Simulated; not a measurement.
## Run report: SiNH$_{2}$F, geometry relaxation

The run: geometry relaxation of SiNH$_{2}$F. Method and program: PBE0/def2-SVP, RKS.

Figures and captions count atoms from 1; the log counts them from 0 in places.

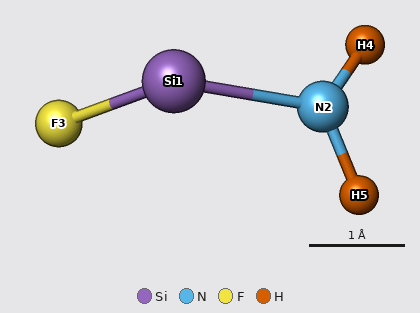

*The input geometry (ball-and-stick view, seen at a tilt; atoms are numbered from 1 in the order of the input).*

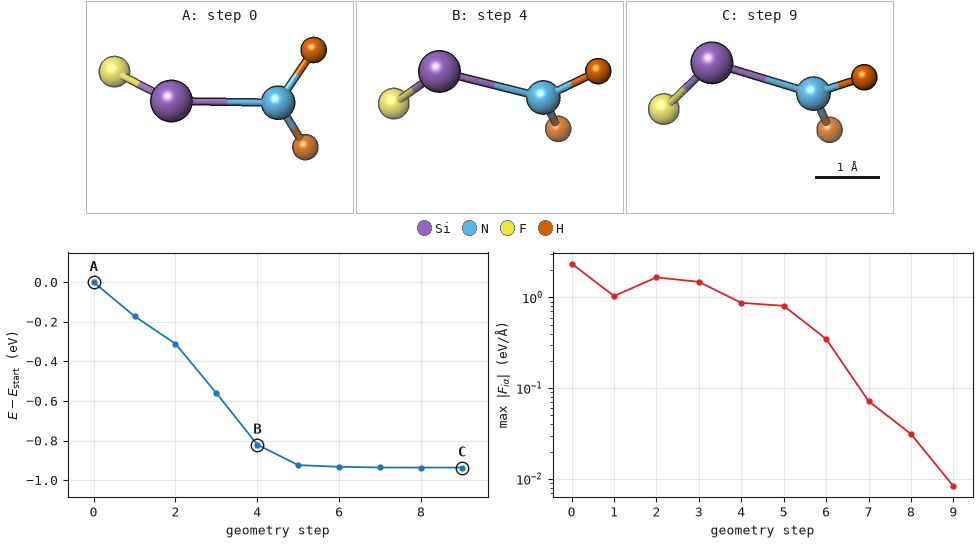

*Frames of the relaxation (ball-and-stick view, seen at a tilt) above the curves, on which the letters mark them (the first geometry is step 0 here and step 1 in the log).*

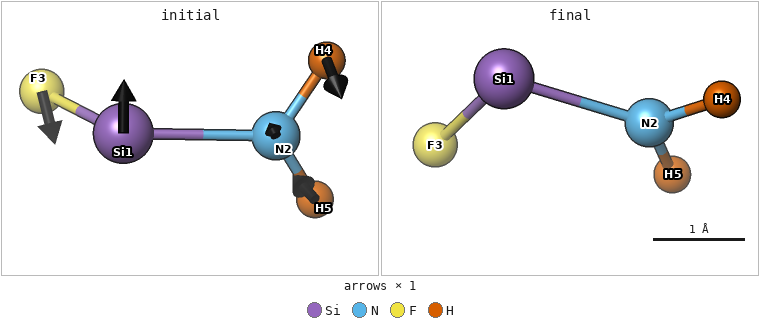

*Before (left) and after (right) the relaxation, at one scale (ball-and-stick view, seen at a tilt). The black arrows give the displacements, at true length.*

F3 moves most after the best rigid fit: 0.61 Å. By element the largest moves are F 0.61 Å, Si 0.60 Å, H 0.60 Å, N 0.19 Å. Among the contacts that change: Si1–F3 1.611 → 1.647 Å, Si1–N2 1.701 → 1.713 Å, N2–H4 1.005 → 1.015 Å, N2–H5 1.009 → 1.018 Å. Among the angles that change: N2–Si1–F3 115.9° → 97.8°, Si1–N2–H5 121.3° → 124.4°. After 9 geometry steps the energy has fallen by 0.936 eV. Largest force component: 2.4 eV/Å at the start, 0.0083 eV/Å at the end. (Atoms are counted from 1 in the order of the input.)

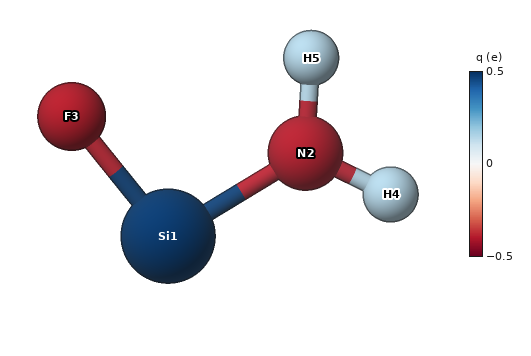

*Mulliken charges, as the colour of each atom (ball-and-stick view, seen on its broad side; atoms are numbered from 1 in the order of the input).*

By element: Si +0.48, N −0.39, F −0.39 and H +0.15 e.

The input that produced these results follows, with the program's output.

## Input
```yaml
crystal:
  periodic: [false, false, false]
  atoms:
    - symbol: Si
      position_ang: [0.517200, -0.020700, -0.581300]
    - symbol: "N"
      position_ang: [0.780300, -0.793300, 0.910700]
    - symbol: F
      position_ang: [0.045300, -0.971200, -1.794000]
    - symbol: H
      position_ang: [1.648600, -1.254800, 1.120500]
    - symbol: H
      position_ang: [0.011100, -1.142300, 1.463200]
basis:
  gaussian: {orbitals: def2-SVP}
hamiltonian: {xc: pbe0}
relax: {}
```

Command:
```bash
dft run molecule.yaml --threads 1 --pin off --max-ram 3480MiB --events-out events.jsonl --progress --plain --runs-dir runs
```

## Output
```
The last accepted step is kept in runs//last_step.txt (removed where the run ends without a failure and the disk answers)
Functional definition: PBE0
  name "PBE0"
  parameter a = 0.25
  parameter kappa = 0.804
  parameter beta = 0.06672455060314922
  exchange = (1 - a)*pbe_x(kappa = kappa, mu = beta*pi^2/3) + a*exact_x
  correlation = pbe_c(beta = beta)
576 factors; integrals over basis functions are off by at most 3.0e-4 eV
mean field evaluation 1: about -12098.0790 eV, gradient 5.7e1 eV
mean field evaluation 2: about -12090.9794 eV, gradient 8.0e1 eV
mean field evaluation 4: about -12104.1223 eV, gradient 1.0e0 eV
mean field evaluation 8: about -12104.1262 eV, gradient 3.1e-2 eV
mean field -12104.12618446 eV, -444.8184328075 hartree, gradient 3.7e-5 eV, S^2 0.000000; 0 other end points of the search recorded, 0 dependent functions left out
the calculation of the forces begins
reference -12104.12620636 eV, -444.8184336123 hartree; 16, 16 occupied and 40, 40 virtual orbitals, 576 factors
relax step   1: F+E_penalty+E_count = -12104.12618446 eV  Δ(F+E_penalty+E_count) = +0.000e0 eV  max|allowed force component| = 2.356e0 eV/Å  Δτ_max = 0.0000 Å  (23 SCF iters, accepted)
these checks for a lower state are left out or cut short: starts, cluster_reference, orbital_swaps, neighbouring_geometries, increment
576 factors; integrals over basis functions are off by at most 3.1e-4 eV
mean field evaluation 16: about -12104.2955 eV, gradient 1.8e-1 eV
mean field -12104.29799082 eV, -444.8247465749 hartree, gradient 1.1e-5 eV, S^2 0.000000; 0 other end points of the search recorded, 0 dependent functions left out
the calculation of the forces begins
reference -12104.29801223 eV, -444.8247473617 hartree; 16, 16 occupied and 40, 40 virtual orbitals, 576 factors
relax step   2: F+E_penalty+E_count = -12104.29799082 eV  Δ(F+E_penalty+E_count) = -1.718e-1 eV  max|allowed force component| = 1.035e0 eV/Å  Δτ_max = 0.0924 Å  (28 SCF iters, accepted)
these checks for a lower state are left out or cut short: starts, cluster_reference, orbital_swaps, neighbouring_geometries, increment
576 factors; integrals over basis functions are off by at most 3.0e-4 eV
mean field -12104.43705587 eV, -444.8298571212 hartree, gradient 2.1e-5 eV, S^2 0.000000; 0 other end points of the search recorded, 0 dependent functions left out
the calculation of the forces begins
reference -12104.43707688 eV, -444.8298578933 hartree; 16, 16 occupied and 40, 40 virtual orbitals, 576 factors
relax step   3: F+E_penalty+E_count = -12104.43705587 eV  Δ(F+E_penalty+E_count) = -1.391e-1 eV  max|allowed force component| = 1.663e0 eV/Å  Δτ_max = 0.1965 Å  (28 SCF iters, accepted)
these checks for a lower state are left out or cut short: starts, cluster_reference, orbital_swaps, neighbouring_geometries, increment
576 factors; integrals over basis functions are off by at most 3.0e-4 eV
mean field evaluation 32: about -12104.6860 eV, gradient 1.1e-5 eV
mean field -12104.68602230 eV, -444.8390064685 hartree, gradient 1.4e-5 eV, S^2 0.000000; 0 other end points of the search recorded, 0 dependent functions left out
the calculation of the forces begins
reference -12104.68604343 eV, -444.8390072451 hartree; 16, 16 occupied and 40, 40 virtual orbitals, 576 factors
relax step   4: F+E_penalty+E_count = -12104.68602230 eV  Δ(F+E_penalty+E_count) = -2.490e-1 eV  max|allowed force component| = 1.483e0 eV/Å  Δτ_max = 0.1940 Å  (28 SCF iters, accepted)
these checks for a lower state are left out or cut short: starts, cluster_reference, orbital_swaps, neighbouring_geometries, increment
576 factors; integrals over basis functions are off by at most 3.0e-4 eV
mean field -12104.94644888 eV, -444.8485769689 hartree, gradient 1.2e-5 eV, S^2 0.000000; 0 other end points of the search recorded, 0 dependent functions left out
the calculation of the forces begins
reference -12104.94647010 eV, -444.8485777487 hartree; 16, 16 occupied and 40, 40 virtual orbitals, 576 factors
relax step   5: F+E_penalty+E_count = -12104.94644888 eV  Δ(F+E_penalty+E_count) = -2.604e-1 eV  max|allowed force component| = 8.716e-1 eV/Å  Δτ_max = 0.1998 Å  (29 SCF iters, accepted)
these checks for a lower state are left out or cut short: starts, cluster_reference, orbital_swaps, neighbouring_geometries, increment
576 factors; integrals over basis functions are off by at most 2.8e-4 eV
mean field -12105.04963012 eV, -444.8523688095 hartree, gradient 2.5e-5 eV, S^2 0.000000; 0 other end points of the search recorded, 0 dependent functions left out
the calculation of the forces begins
reference -12105.04965128 eV, -444.8523695873 hartree; 16, 16 occupied and 40, 40 virtual orbitals, 576 factors
relax step   6: F+E_penalty+E_count = -12105.04963012 eV  Δ(F+E_penalty+E_count) = -1.032e-1 eV  max|allowed force component| = 8.075e-1 eV/Å  Δτ_max = 0.1501 Å  (28 SCF iters, accepted)
these checks for a lower state are left out or cut short: starts, cluster_reference, orbital_swaps, neighbouring_geometries, increment
576 factors; integrals over basis functions are off by at most 2.9e-4 eV
mean field -12105.05821249 eV, -444.8526842057 hartree, gradient 2.6e-5 eV, S^2 0.000000; 0 other end points of the search recorded, 0 dependent functions left out
the calculation of the forces begins
reference -12105.05823371 eV, -444.8526849857 hartree; 16, 16 occupied and 40, 40 virtual orbitals, 576 factors
relax step   7: F+E_penalty+E_count = -12105.05821249 eV  Δ(F+E_penalty+E_count) = -8.582e-3 eV  max|allowed force component| = 3.482e-1 eV/Å  Δτ_max = 0.0103 Å  (24 SCF iters, accepted)
these checks for a lower state are left out or cut short: starts, cluster_reference, orbital_swaps, neighbouring_geometries, increment
576 factors; integrals over basis functions are off by at most 2.8e-4 eV
mean field -12105.06165358 eV, -444.8528106636 hartree, gradient 1.5e-5 eV, S^2 0.000000; 0 other end points of the search recorded, 0 dependent functions left out
the calculation of the forces begins
reference -12105.06167482 eV, -444.8528114442 hartree; 16, 16 occupied and 40, 40 virtual orbitals, 576 factors
relax step   8: F+E_penalty+E_count = -12105.06165358 eV  Δ(F+E_penalty+E_count) = -3.441e-3 eV  max|allowed force component| = 7.194e-2 eV/Å  Δτ_max = 0.0151 Å  (23 SCF iters, accepted)
these checks for a lower state are left out or cut short: starts, cluster_reference, orbital_swaps, neighbouring_geometries, increment
576 factors; integrals over basis functions are off by at most 2.8e-4 eV
mean field -12105.06191601 eV, -444.8528203079 hartree, gradient 2.5e-5 eV, S^2 0.000000; 0 other end points of the search recorded, 0 dependent functions left out
the calculation of the forces begins
reference -12105.06193726 eV, -444.8528210885 hartree; 16, 16 occupied and 40, 40 virtual orbitals, 576 factors
relax step   9: F+E_penalty+E_count = -12105.06191601 eV  Δ(F+E_penalty+E_count) = -2.624e-4 eV  max|allowed force component| = 3.117e-2 eV/Å  Δτ_max = 0.0055 Å  (24 SCF iters, accepted)
these checks for a lower state are left out or cut short: starts, cluster_reference, orbital_swaps, neighbouring_geometries, increment
576 factors; integrals over basis functions are off by at most 2.8e-4 eV
mean field evaluation 64: about -12105.0620 eV, gradient 9.5e-5 eV
mean field -12105.06198384 eV, -444.8528228005 hartree, gradient 1.2e-5 eV, S^2 0.000000; 0 other end points of the search recorded, 0 dependent functions left out
the calculation of the forces begins
reference -12105.06200509 eV, -444.8528235812 hartree; 16, 16 occupied and 40, 40 virtual orbitals, 576 factors
relax step  10: F+E_penalty+E_count = -12105.06198384 eV  Δ(F+E_penalty+E_count) = -6.783e-5 eV  max|allowed force component| = 8.321e-3 eV/Å  Δτ_max = 0.0030 Å  (21 SCF iters, accepted)
576 factors; integrals over basis functions are off by at most 2.8e-4 eV
mean field -12105.06198384 eV, -444.8528228005 hartree, gradient 1.2e-5 eV, S^2 0.000000; 1 other end points of the search recorded, 0 dependent functions left out
the calculation of the forces begins
reference -12105.06200509 eV, -444.8528235812 hartree; 16, 16 occupied and 40, 40 virtual orbitals, 576 factors
Total energy: -12105.06200509 eV, -444.8528235812 hartree
Atom 0 at     0.972096    -0.163833    -0.763670 Å, force     0.000651     0.000602    -0.001994 eV/Å
Atom 1 at     0.836958    -0.918639     0.768674 Å, force    -0.008321    -0.002049    -0.002564 eV/Å
Atom 2 at    -0.402418    -0.773982    -1.434278 Å, force     0.000616     0.001511    -0.002295 eV/Å
Atom 3 at     1.520809    -0.790167     1.507350 Å, force    -0.000807    -0.001819     0.001271 eV/Å
Atom 4 at     0.075054    -1.535679     1.041024 Å, force     0.007860     0.001756     0.005582 eV/Å
Dipole moment:     0.138273    -0.126943     0.502261 e Å
```

## Trajectory as extended XYZ (Å, eV, eV/Å), 10 frames, from step=1 to step=10
```
5
Properties=species:S:1:pos:R:3:forces:R:3 step=1 energy=-12104.12618
Si    0.5172   -0.0207   -0.5813    0.4660   2.3563  -0.3538
N     0.7803   -0.7933    0.9107   -0.3222  -0.4254   0.1483
F     0.0453   -0.9712   -1.7940   -0.3904  -1.2398  -0.3458
H     1.6486   -1.2548    1.1205    0.4625  -0.3246   0.2535
H     0.0111   -1.1423    1.4632   -0.2159  -0.3665   0.2978
5
Properties=species:S:1:pos:R:3:forces:R:3 step=2 energy=-12104.29799
Si    0.5698    0.0390   -0.5979    0.4730   1.0354  -0.3800
N     0.7810   -0.7759    0.9019   -0.3837  -0.3537   0.2677
F     0.0099   -1.0093   -1.7176   -0.3210  -0.4957   0.0509
H     1.6501   -1.2483    1.1323    0.0896   0.0296   0.1389
H    -0.0083   -1.1879    1.4004    0.1421  -0.2157  -0.0775
5
Properties=species:S:1:pos:R:3:forces:R:3 step=3 energy=-12104.43706
Si    0.7229    0.1057   -0.6462   -0.4047  -1.6634  -0.3392
N     0.7808   -0.7520    0.8869   -0.6602  -0.6361   0.2493
F    -0.1197   -1.0469   -1.5800    0.3739   1.2356   0.7748
H     1.6601   -1.1842    1.2124   -0.4929   0.5833   0.0456
H    -0.0417   -1.3048    1.2461    1.1838   0.4806  -0.7304
5
Properties=species:S:1:pos:R:3:forces:R:3 step=4 energy=-12104.68602
Si    0.8570    0.0097   -0.6926   -0.9510  -1.4832  -0.3328
N     0.7768   -0.7524    0.8847   -0.1714  -1.0583  -0.1541
F    -0.2805   -0.9710   -1.5360    0.9641   1.2305   1.0391
H     1.6576   -1.0527    1.3550   -0.9427   0.6400  -0.2037
H    -0.0084   -1.4160    1.1079    1.1010   0.6710  -0.3484
5
Properties=species:S:1:pos:R:3:forces:R:3 step=5 energy=-12104.94645
Si    0.9195   -0.0754   -0.7520   -0.5905  -0.7039  -0.1313
N     0.8234   -0.8189    0.8090   -0.1961  -0.8716   0.3675
F    -0.3753   -0.8774   -1.4799    0.7315   0.6212   0.6291
H     1.5829   -0.9375    1.5001   -0.5025   0.4974  -0.5689
H     0.0520   -1.4731    1.0420    0.5576   0.4569  -0.2965
5
Properties=species:S:1:pos:R:3:forces:R:3 step=6 energy=-12105.04963
Si    0.9709   -0.1528   -0.7843   -0.0829  -0.3223   0.6260
N     0.8464   -0.9099    0.7776   -0.0867   0.2753  -0.8075
F    -0.4101   -0.7842   -1.4259    0.0613   0.0351   0.0161
H     1.5146   -0.8065    1.5271    0.1972   0.0793   0.1319
H     0.0807   -1.5289    1.0245   -0.0889  -0.0673   0.0334
5
Properties=species:S:1:pos:R:3:forces:R:3 step=7 energy=-12105.05821
Si    0.9714   -0.1550   -0.7771   -0.0213  -0.1714   0.3482
N     0.8452   -0.9145    0.7685    0.0026   0.1095  -0.2276
F    -0.4066   -0.7821   -1.4242   -0.0022   0.0146  -0.0304
H     1.5153   -0.8010    1.5227    0.0242   0.0449  -0.0667
H     0.0772   -1.5296    1.0291   -0.0033   0.0024  -0.0235
5
Properties=species:S:1:pos:R:3:forces:R:3 step=8 energy=-12105.06165
Si    0.9723   -0.1651   -0.7659    0.0428   0.0442  -0.0188
N     0.8380   -0.9130    0.7683   -0.0538  -0.0719   0.0448
F    -0.4038   -0.7754   -1.4305   -0.0266  -0.0143  -0.0153
H     1.5183   -0.7941    1.5112    0.0357   0.0275  -0.0034
H     0.0777   -1.5347    1.0359    0.0019   0.0146  -0.0074
5
Properties=species:S:1:pos:R:3:forces:R:3 step=9 energy=-12105.06192
Si    0.9718   -0.1638   -0.7643    0.0195   0.0169  -0.0122
N     0.8388   -0.9184    0.7676   -0.0100  -0.0130   0.0312
F    -0.4031   -0.7748   -1.4324   -0.0100  -0.0039  -0.0072
H     1.5195   -0.7911    1.5097   -0.0003   0.0039  -0.0167
H     0.0755   -1.5342    1.0384    0.0008  -0.0039   0.0049
5
Properties=species:S:1:pos:R:3:forces:R:3 step=10 energy=-12105.06198
Si    0.9721   -0.1638   -0.7637    0.0007   0.0006  -0.0020
N     0.8370   -0.9186    0.7687   -0.0083  -0.0020  -0.0026
F    -0.4024   -0.7740   -1.4343    0.0006   0.0015  -0.0023
H     1.5208   -0.7902    1.5073   -0.0008  -0.0018   0.0013
H     0.0751   -1.5357    1.0410    0.0079   0.0018   0.0056
```

## Results in brief

- outcome: converged
- total energy: −444.852824 hartree
- basis functions: 56
- largest force: 0.010 eV/Å
- SCF solution under orbital rotations: stable
- dipole moment: 2.58 D
- hardware: 1 thread of Arm Neoverse V1, 24 GiB of memory available, shared host
- wall time: 16 s
- peak memory: 0.12 GiB
